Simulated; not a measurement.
# Br on Mo(110): change of the work function, part 2 of 4

Wanted: Δφ(θ) for Br/Mo(110), starting from the hollow site.

Plane-wave DFT, PBE, built-in PAW.

So far, work function, upper face (eV): step 2 (the clean slab) 4.60.

## (3) Adsorbate added, k-mesh 4×4×1, coverage 0.111 ML

System of this step: Br/Mo(110). The cell holds 37 atoms: 36 Mo and 1 Br. Cell: a = 8.184 Å, b = 8.184 Å, c = 27.004 Å, α = 90.0°, β = 90.0°, γ = 70.5°. Vacuum lies along c.

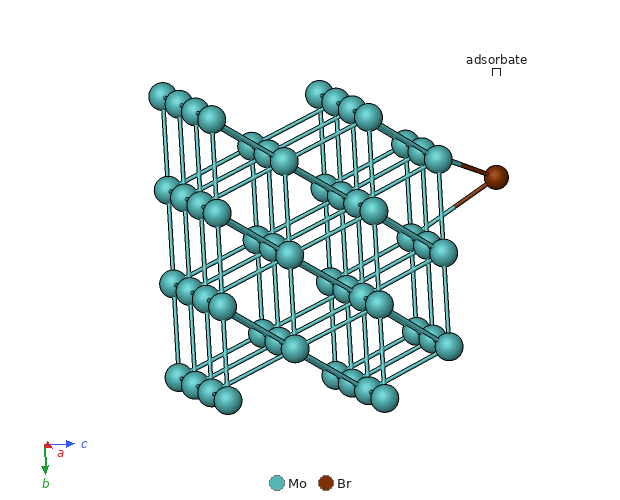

The cell of this step (molybdenum teal, bromine brown). Some periodic images of atoms are drawn too.

The clean slab as it ended is repeated in the plane and the adsorbate is set on one face; the cell's size fixes the coverage, and the k-mesh shrinks with it to keep the sampling density about even. Adsorbate and upper layers relax, since the dipole depends on the height.

input.yaml

```yaml
crystal:
  lattice:
    - [6.6821590821, -4.725, 0.0]
    - [6.6821590821, 4.725, 0.0]
    - [0.0, 0.0, 27.0044874923]
  atoms:
    - { symbol: Mo, position: [0.0, 0.0, 0.3332779414] }
    - { symbol: Mo, position: [0.1666666667, 0.1666666667, 0.4157600237] }
    - { symbol: Mo, position: [0.0, 0.0, 0.4990654282] }
    - { symbol: Mo, position: [0.1666666667, 0.1666666667, 0.5785393209] }
    - { symbol: Mo, position: [0.0, 0.3333333333, 0.3332779414] }
    - { symbol: Mo, position: [0.1666666667, 0.5, 0.4157600237] }
    - { symbol: Mo, position: [0.0, 0.3333333333, 0.4990654282] }
    - { symbol: Mo, position: [0.1666666667, 0.5, 0.5785393209] }
    - { symbol: Mo, position: [0.0, 0.6666666667, 0.3332779414] }
    - { symbol: Mo, position: [0.1666666667, 0.8333333333, 0.4157600237] }
    - { symbol: Mo, position: [0.0, 0.6666666667, 0.4990654282] }
    - { symbol: Mo, position: [0.1666666667, 0.8333333333, 0.5785393209] }
    - { symbol: Mo, position: [0.3333333333, 0.0, 0.3332779414] }
    - { symbol: Mo, position: [0.5, 0.1666666667, 0.4157600237] }
    - { symbol: Mo, position: [0.3333333333, 0.0, 0.4990654282] }
    - { symbol: Mo, position: [0.5, 0.1666666667, 0.5785393209] }
    - { symbol: Mo, position: [0.3333333333, 0.3333333333, 0.3332779414] }
    - { symbol: Mo, position: [0.5, 0.5, 0.4157600237] }
    - { symbol: Mo, position: [0.3333333333, 0.3333333333, 0.4990654282] }
    - { symbol: Mo, position: [0.5, 0.5, 0.5785393209] }
    - { symbol: Mo, position: [0.3333333333, 0.6666666667, 0.3332779414] }
    - { symbol: Mo, position: [0.5, 0.8333333333, 0.4157600237] }
    - { symbol: Mo, position: [0.3333333333, 0.6666666667, 0.4990654282] }
    - { symbol: Mo, position: [0.5, 0.8333333333, 0.5785393209] }
    - { symbol: Mo, position: [0.6666666667, 0.0, 0.3332779414] }
    - { symbol: Mo, position: [0.8333333333, 0.1666666667, 0.4157600237] }
    - { symbol: Mo, position: [0.6666666667, 0.0, 0.4990654282] }
    - { symbol: Mo, position: [0.8333333333, 0.1666666667, 0.5785393209] }
    - { symbol: Mo, position: [0.6666666667, 0.3333333333, 0.3332779414] }
    - { symbol: Mo, position: [0.8333333333, 0.5, 0.4157600237] }
    - { symbol: Mo, position: [0.6666666667, 0.3333333333, 0.4990654282] }
    - { symbol: Mo, position: [0.8333333333, 0.5, 0.5785393209] }
    - { symbol: Mo, position: [0.6666666667, 0.6666666667, 0.3332779414] }
    - { symbol: Mo, position: [0.8333333333, 0.8333333333, 0.4157600237] }
    - { symbol: Mo, position: [0.6666666667, 0.6666666667, 0.4990654282] }
    - { symbol: Mo, position: [0.8333333333, 0.8333333333, 0.5785393209] }
    - { symbol: Br, position: [0.28, 0.28, 0.6667220586] }
kpoints:
  mp_grid: { grid: [4, 4, 1] }
hamiltonian:
  xc: pbe
scf:
  occupations: { method: fermi_dirac, width: 0.1 }
  convergence: { dr2_threshold: 1.0e-08 }
efield:
  axis: 3
  dipole_correction: true
  ramp_position: 0.97
  ramp_width: 0.06
relax:
  f_tol: 0.02
  max_steps: 60
  constraints:
    - { sites: [0, 1, 4, 5, 8, 9, 12, 13, 16, 17, 20, 21, 24, 25, 28, 29, 32, 33] }
output:
  write_potential: true
  write_density: true
  volumetric_format: npy
```

On the command line:

```
dft run input.yaml --threads 4 --pin off --max-ram 16384MiB --backend cpu --events-out ev --progress --plain --runs-dir out
```

Numbers of over 12 decimals in the logs are rounded to 6 here.

The log of the run:

```text
[...]
Crystal: 37 atoms, lattice volume = 1705.236 Å³
Basis set: ecut = 420 eV, 33319 PW (Γ), exchange–correlation on 120×120×384 points (8 copies of the dense FFT grid, shifted against one another)
Bands: 307, of which v1, the nominal top of the filled ones, is band 256 counted from 1 (255 counted from 0)
Symmetry: 2 space group operations
[...]
k-points: 7 of 16 (time reversal used)
[...]
SCF iter   1: F=—  HF=-181180.449398 eV  |F-HF|=—  |Δ(HF+E_count)|=         —  Δρ=4.18e-3  dr2=2.35e0  ethr=1.77e-3  p=0.065 e·Å  D=6.86e-3 V/Å  ΔV_dip=-0.19 eV  dr2_dipole=3.17e-1  V_vac-E_F(+/−)=4.64/4.82 eV  ⟨swp⟩=10.4  Hψ=11405  notcnv=0
[...]
SCF iter  10: F=-181180.386389 eV  HF=-181180.386389 eV  |F-HF|=2.26e-8  |Δ(HF+E_count)|=   5.49e-8  Δρ=3.52e-7  dr2=4.32e-9  ethr=1.96e-12  p=0.015 e·Å  D=1.58e-3 V/Å  ΔV_dip=-0.04 eV  dr2_dipole=1.84e-10  V_vac-E_F(+/−)=4.63/4.68 eV  ⟨swp⟩=11.1  Hψ=15794  notcnv=0
SCF 1 converged in 10 iterations: F = -181180.386389 eV  dr2 = 4.32e-9
[...]
relax step   1: F+E_penalty+E_count = -181180.38638860 eV  Δ(F+E_penalty+E_count) = +0.000e0 eV  max|allowed force component| = 1.134e0 eV/Å  Δτ_max = 0.0000 Å  (10 SCF iters, accepted)
[...]
SCF iter  10: F=-181180.576582 eV  HF=-181180.576582 eV  |F-HF|=9.95e-9  |Δ(HF+E_count)|=   1.17e-8  Δρ=2.52e-7  dr2=1.93e-9  ethr=1.96e-12  p=0.077 e·Å  D=8.18e-3 V/Å  ΔV_dip=-0.22 eV  dr2_dipole=2.56e-11  V_vac-E_F(+/−)=4.45/4.67 eV  ⟨swp⟩=11.4  Hψ=15436  notcnv=0
SCF 2 converged in 10 iterations: F = -181180.576582 eV  dr2 = 1.93e-9
[...]
relax step   2: F+E_penalty+E_count = -181180.57658169 eV  Δ(F+E_penalty+E_count) = -1.902e-1 eV  max|allowed force component| = 3.304e-1 eV/Å  Δτ_max = 0.1857 Å  (10 SCF iters, accepted)
SCF iter   1: F=—  HF=-181180.607734 eV  |F-HF|=—  |Δ(HF+E_count)|=         —  Δρ=2.10e-3  dr2=1.26e-1  ethr=2.36e-4  p=0.077 e·Å  D=8.18e-3 V/Å  ΔV_dip=-0.22 eV  dr2_dipole=2.89e-2  V_vac-E_F(+/−)=4.45/4.67 eV  ⟨swp⟩=3.9  Hψ=4854  notcnv=0
[...]
SCF iter   9: F=-181180.596661 eV  HF=-181180.596661 eV  |F-HF|=1.08e-8  |Δ(HF+E_count)|=   6.00e-8  Δρ=3.26e-7  dr2=4.20e-9  ethr=1.96e-12  p=0.102 e·Å  D=1.09e-2 V/Å  ΔV_dip=-0.29 eV  dr2_dipole=2.36e-11  V_vac-E_F(+/−)=4.38/4.68 eV  ⟨swp⟩=11.1  Hψ=16105  notcnv=0
SCF 3 converged in 9 iterations: F = -181180.596661 eV  dr2 = 4.20e-9
relax step   3: F+E_penalty+E_count = -181180.59666085 eV  Δ(F+E_penalty+E_count) = -2.008e-2 eV  max|allowed force component| = 3.276e-1 eV/Å  Δτ_max = 0.1016 Å  (9 SCF iters, accepted)
[...]
relax step   4: F+E_penalty+E_count = -181180.60645470 eV  Δ(F+E_penalty+E_count) = -9.794e-3 eV  max|allowed force component| = 1.060e-1 eV/Å  Δτ_max = 0.0687 Å  (8 SCF iters, accepted)
SCF iter   1: F=—  HF=-181180.607111 eV  |F-HF|=—  |Δ(HF+E_count)|=         —  Δρ=3.35e-4  dr2=2.58e-3  ethr=1.29e-5  p=0.092 e·Å  D=9.77e-3 V/Å  ΔV_dip=-0.26 eV  dr2_dipole=1.00e-4  V_vac-E_F(+/−)=4.41/4.68 eV  ⟨swp⟩=4.0  Hψ=4446  notcnv=0
[...]
SCF iter   7: F=-181180.609794 eV  HF=-181180.609794 eV  |F-HF|=1.20e-8  |Δ(HF+E_count)|=   7.15e-8  Δρ=4.48e-7  dr2=6.55e-9  ethr=1.96e-12  p=0.092 e·Å  D=9.75e-3 V/Å  ΔV_dip=-0.26 eV  dr2_dipole=9.53e-12  V_vac-E_F(+/−)=4.41/4.68 eV  ⟨swp⟩=11.1  Hψ=16883  notcnv=0
SCF 5 converged in 7 iterations: F = -181180.609794 eV  dr2 = 6.55e-9
relax step   5: F+E_penalty+E_count = -181180.60979379 eV  Δ(F+E_penalty+E_count) = -3.339e-3 eV  max|allowed force component| = 1.904e-2 eV/Å  Δτ_max = 0.0515 Å  (7 SCF iters, accepted)
NSCF: frozen V_eff on 7 k-points
the search or the solves at the SCF's close seem to have found levels that the self-consistency loop had missed (the run counts 1). By its estimate they hold 4.08e-10 electrons. The energies and the density leave them out; if the run goes on with those levels, later outputs use occupations computed again with them
SCF converged after 7 iterations
Free energy (F): -181180.609794 eV
[...]
Internal energy: -181179.565526 eV  (E = F + TS)
E sigma→0 (E₀):  -181180.087660 eV
Entropy (-TS):   -1.044268 eV (-28.223 meV/atom)
Fermi energy:    4.171307 eV
Dipole field:    D = 0.009754 V/Å  (p = 0.091919 e·Å, saw-weighted, corrected)
Work function:   Φ+ = 4.4131 eV   Φ− = 4.6765 eV
[...]
--- Forces (eV/Å), atoms counted from 1 ---
  atom   1  Mo     0.00917424     0.00000000     0.51985293
  atom   2  Mo     0.05738214     0.00000000    -0.45162518
  atom   3  Mo     0.00096372     0.00000000    -0.00582855
  atom   4  Mo     0.01903956     0.00000000    -0.00207017
  atom   5  Mo    -0.00060309    -0.01835451     0.49153461
  atom   6  Mo    -0.00381774    -0.00417261    -0.44519424
  atom   7  Mo    -0.00741582    -0.00524344     0.00393759
  atom   8  Mo    -0.00597539    -0.00254956     0.00130060
  atom   9  Mo    -0.00030318    -0.02550875     0.50291025
  atom  10  Mo     0.04804259     0.02015747    -0.53110478
  atom  11  Mo    -0.00079950     0.00131217     0.00888052
  atom  12  Mo    -0.00075103     0.00504148     0.00078601
  atom  13  Mo    -0.00060309     0.01835451     0.49153461
  atom  14  Mo    -0.00381774     0.00417261    -0.44519424
  atom  15  Mo    -0.00741582     0.00524344     0.00393759
  atom  16  Mo    -0.00597539     0.00254956     0.00130060
  atom  17  Mo    -0.01316009     0.00000000     0.49063968
  atom  18  Mo    -0.02622907     0.00000000    -0.51722176
  atom  19  Mo     0.00247887     0.00000000     0.01168936
  atom  20  Mo    -0.00381638     0.00000000    -0.00766996
  atom  21  Mo    -0.00848955    -0.01483660     0.49303761
  atom  22  Mo    -0.03392143    -0.00696608    -0.53496837
  atom  23  Mo     0.00631836    -0.00428244    -0.00039756
  atom  24  Mo    -0.00121581    -0.00194423    -0.00222015
  atom  25  Mo    -0.00030318     0.02550875     0.50291025
  atom  26  Mo     0.04804259    -0.02015747    -0.53110478
  atom  27  Mo    -0.00079950    -0.00131217     0.00888052
  atom  28  Mo    -0.00075103    -0.00504148     0.00078601
  atom  29  Mo    -0.00848955     0.01483660     0.49303761
  atom  30  Mo    -0.03392143     0.00696608    -0.53496837
  atom  31  Mo     0.00631836     0.00428244    -0.00039756
  atom  32  Mo    -0.00121581     0.00194423    -0.00222015
  atom  33  Mo     0.02209727     0.00000000     0.51265847
  atom  34  Mo    -0.04533663     0.00000000    -0.52384425
  atom  35  Mo     0.00409187     0.00000000    -0.00272384
  atom  36  Mo    -0.00202197     0.00000000     0.00808775
  atom  37  Br    -0.00677338     0.00000000    -0.00897143
  max |Σ_I F_I| component: 2.69e-5 eV/Å
--- Band table (eV; the first three rows and the last of 7) ---
  k-point 0: bands = [... 252 lower, 3.9911, 4.1669, 4.2859, 4.4465, 4.4950, 4.5212, 4.5255, 4.7189, ... 47 higher]
  k-point 1: bands = [... 252 lower, 4.0949, 4.1690, 4.3212, 4.3804, 4.4366, 4.4890, 4.5257, 4.5938, ... 47 higher]
  k-point 2: bands = [... 252 lower, 4.0979, 4.1427, 4.1582, 4.1876, 4.2790, 4.3132, 4.4058, 4.4598, ... 47 higher]
  k-point 6: bands = [... 252 lower, 3.6986, 3.7098, 3.7305, 3.7432, 3.8234, 3.9226, 3.9717, 3.9859, ... 47 higher]
--- Relaxed structure (5 steps of the walk, 5 accepted, 0 SCFs on fresh bases) ---
  F+E_penalty+E_count = -181180.60979379 eV   max|allowed force component| = 1.904e-2 eV/Å
  atoms:
    - { symbol: Mo, position: [0.0, 0.0, 0.333278] }
    - { symbol: Mo, position: [0.1666666667, 0.1666666667, 0.415760] }
    - { symbol: Mo, position: [0.000595965, 0.000595965, 0.498887] }
    - { symbol: Mo, position: [0.161279, 0.161279, 0.580256] }
    - { symbol: Mo, position: [2.7755575615628914e-17, 0.333333, 0.333278] }
    - { symbol: Mo, position: [0.166667, 0.5, 0.415760] }
    - { symbol: Mo, position: [0.000681841, 0.334177, 0.499501] }
    - { symbol: Mo, position: [0.168736, 0.501345, 0.579696] }
    - { symbol: Mo, position: [0.0, 0.6666666667, 0.333278] }
    - { symbol: Mo, position: [0.166667, 0.8333333333, 0.415760] }
    - { symbol: Mo, position: [-0.00115557, 0.668767, 0.498371] }
    - { symbol: Mo, position: [0.168134, 0.832258, 0.578639] }
    - { symbol: Mo, position: [0.333333, 2.7755575615628914e-17, 0.333278] }
    - { symbol: Mo, position: [0.5, 0.166667, 0.415760] }
    - { symbol: Mo, position: [0.334177, 0.000681841, 0.499501] }
    - { symbol: Mo, position: [0.501345, 0.168736, 0.579696] }
    - { symbol: Mo, position: [0.333333, 0.333333, 0.333278] }
    - { symbol: Mo, position: [0.5, 0.5, 0.415760] }
    - { symbol: Mo, position: [0.333160, 0.333160, 0.499227] }
    - { symbol: Mo, position: [0.504006, 0.504006, 0.578406] }
    - { symbol: Mo, position: [0.3333333333, 0.666667, 0.333278] }
    - { symbol: Mo, position: [0.500000, 0.833333, 0.415760] }
    - { symbol: Mo, position: [0.332349, 0.666521, 0.499051] }
    - { symbol: Mo, position: [0.500407, 0.832812, 0.578274] }
    - { symbol: Mo, position: [0.6666666667, 0.0, 0.333278] }
    - { symbol: Mo, position: [0.8333333333, 0.166667, 0.415760] }
    - { symbol: Mo, position: [0.668767, -0.00115557, 0.498371] }
    - { symbol: Mo, position: [0.832258, 0.168134, 0.578639] }
    - { symbol: Mo, position: [0.666667, 0.3333333333, 0.333278] }
    - { symbol: Mo, position: [0.833333, 0.500000, 0.415760] }
    - { symbol: Mo, position: [0.666521, 0.332349, 0.499051] }
    - { symbol: Mo, position: [0.832812, 0.500407, 0.578274] }
    - { symbol: Mo, position: [0.6666666667, 0.6666666667, 0.333278] }
    - { symbol: Mo, position: [0.8333333333, 0.8333333333, 0.415760] }
    - { symbol: Mo, position: [0.666375, 0.666375, 0.499101] }
    - { symbol: Mo, position: [0.834232, 0.834232, 0.577969] }
    - { symbol: Br, position: [0.283912, 0.283912, 0.657738] }
```

It took 15 min on 4 threads of Arm Neoverse V1, shared host; peak memory 9.5 GiB.

This run has no spin polarisation although its electron count is odd.

Relaxation path:

```tsv
step	energy less that of the first step (eV)	largest force component (eV/Å)
1	0.0000	1.1340
2	-0.1902	0.3304
3	-0.2103	0.3276
4	-0.2201	0.1060
5	-0.2234	0.0190
```

The run keeps the 2 symmetry operations that it works with, so distortions that break them were not tested.

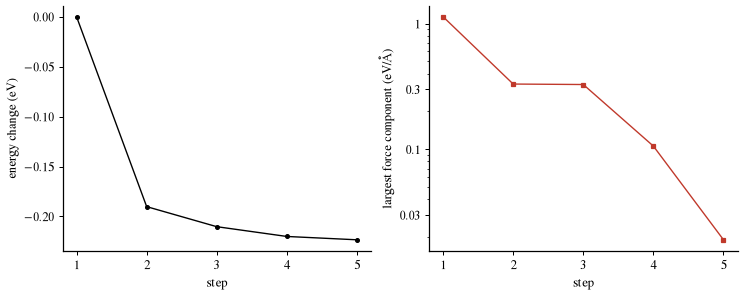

Energy and largest force along the relaxation.

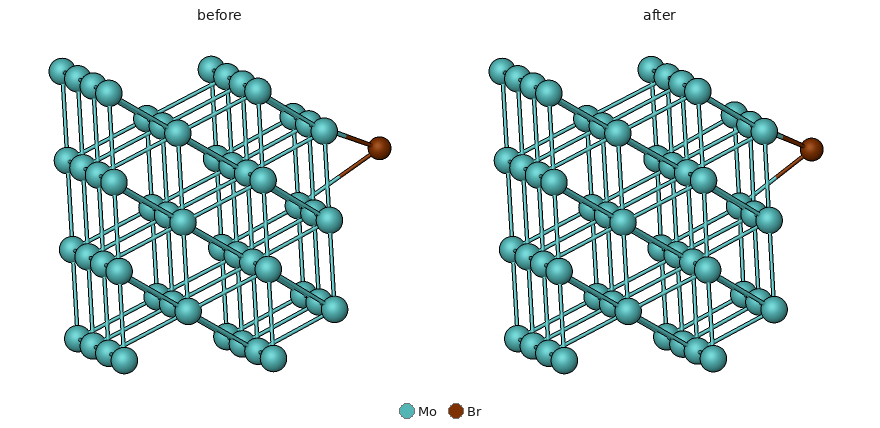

Before and after, at one scale.

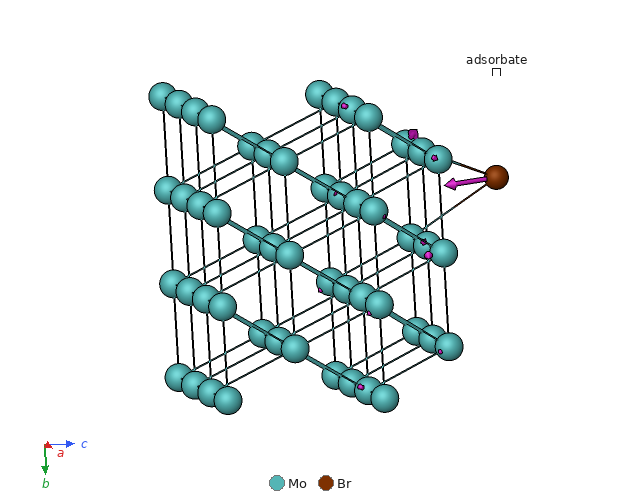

Displacements in the relaxation, exaggerated; the longest in the cell stands for 0.25 Å. Some periodic images of atoms are drawn too.

The atoms that moved most (Å):

```tsv
atom	dx	dy	dz	length
Br37	0.052	0.000	-0.243	0.248
Mo4	-0.072	0.000	0.046	0.086
Mo20	0.054	0.000	-0.004	0.054
Mo16	0.023	0.003	0.031	0.039
Mo8	0.023	-0.003	0.031	0.039
Mo11	0.006	0.015	-0.019	0.025
Mo27	0.006	-0.015	-0.019	0.025
Mo36	0.012	0.000	-0.015	0.020
```

The relaxed structure:

```
Mo Br
1.0
     6.68216   -4.72500    0.00000
     6.68216    4.72500    0.00000
     0.00000    0.00000   27.00449
Mo Br
36 1
Cartesian
  0.0000 0.0000 9.0000
  2.2274 0.0000 11.2274
  0.0080 0.0000 13.4722
  2.1554 0.0000 15.6695
  2.2274 1.5750 9.0000
  4.4548 1.5750 11.2274
  2.2376 1.5758 13.4888
  4.4776 1.5716 15.6544
  4.4548 3.1500 9.0000
  6.6822 3.1500 11.2274
  4.4611 3.1654 13.4582
  6.6848 3.1380 15.6259
  2.2274 -1.5750 9.0000
  4.4548 -1.5750 11.2274
  2.2376 -1.5758 13.4888
  4.4776 -1.5716 15.6544
  4.4548 0.0000 9.0000
  6.6822 0.0000 11.2274
  4.4525 0.0000 13.4814
  6.7357 0.0000 15.6196
  6.6822 1.5750 9.0000
  8.9095 1.5750 11.2274
  6.6746 1.5790 13.4766
  8.9088 1.5706 15.6160
  4.4548 -3.1500 9.0000
  6.6822 -3.1500 11.2274
  4.4611 -3.1654 13.4582
  6.6848 -3.1380 15.6259
  6.6822 -1.5750 9.0000
  8.9095 -1.5750 11.2274
  6.6746 -1.5790 13.4766
  8.9088 -1.5706 15.6160
  8.9095 0.0000 9.0000
  11.1369 0.0000 11.2274
  8.9056 0.0000 13.4780
  11.1489 0.0000 15.6078
  3.7943 0.0000 17.7619
```

Numbers from this step:

| Quantity | Value |
| --- | --- |
| energy at zero smearing | -181180.0877 eV |
| work function, upper face | 4.413 eV |
| work function, lower face | 4.676 eV |
| dipole along the normal | 0.09192 e·Å |
| step between the vacuum levels | -0.2634 eV |

Running mean over 2.227 Å of the planar mean; the ramp of the sawtooth is left out. Table of electron's electrostatic potential energy less the Fermi level by z:

```tsv
z (Å)	electron's electrostatic potential energy less the Fermi level (eV)
4	4.68
5	4.66
6	4.53
7	3.18
8	-5.99
9	-12.4
10	-12.7
11	-12.9
12	-12.7
13	-12.8
14	-13.3
15	-13.3
16	-11.8
17	-2.83
18	2.40
19	3.74
20	4.38
21	4.41
22	4.41
23	4.41
```

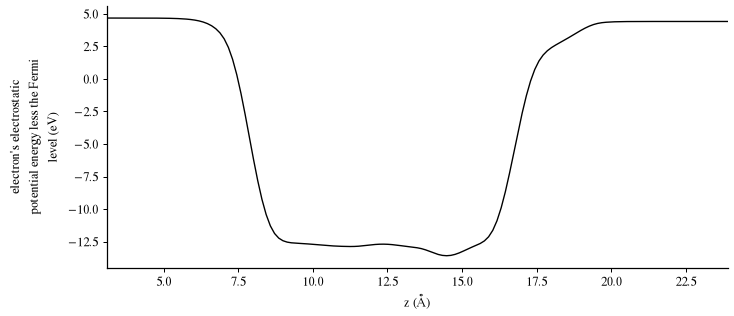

Electron's electrostatic potential energy less the Fermi level against z.

The relaxation took 5 steps and lowered the energy by 0.22 eV; the largest force on the free atoms ends at 0.019 eV/Å.

The covered face has 4.41 eV, -0.19 eV against the clean one; the bare back face has moved by -0.02 eV, a measure of how thin the slab is.

(Continued in part 3 of 4.)

[Logs are printed without paths, hosts, clocks, repeated set-up lines and the standing remarks that a program may print on its own settings, such as how far it seeks lower states.]

[Hosts, paths, dates, database ids (printed as entryN), source tags and the programs' standing remarks are cut or masked in the printed files.]

[Maps of the electrostatic potential energy from the program leave out the sawtooth potential of an applied field or a dipole correction, so their vacuum need not be flat; planar profiles and work functions include it.]
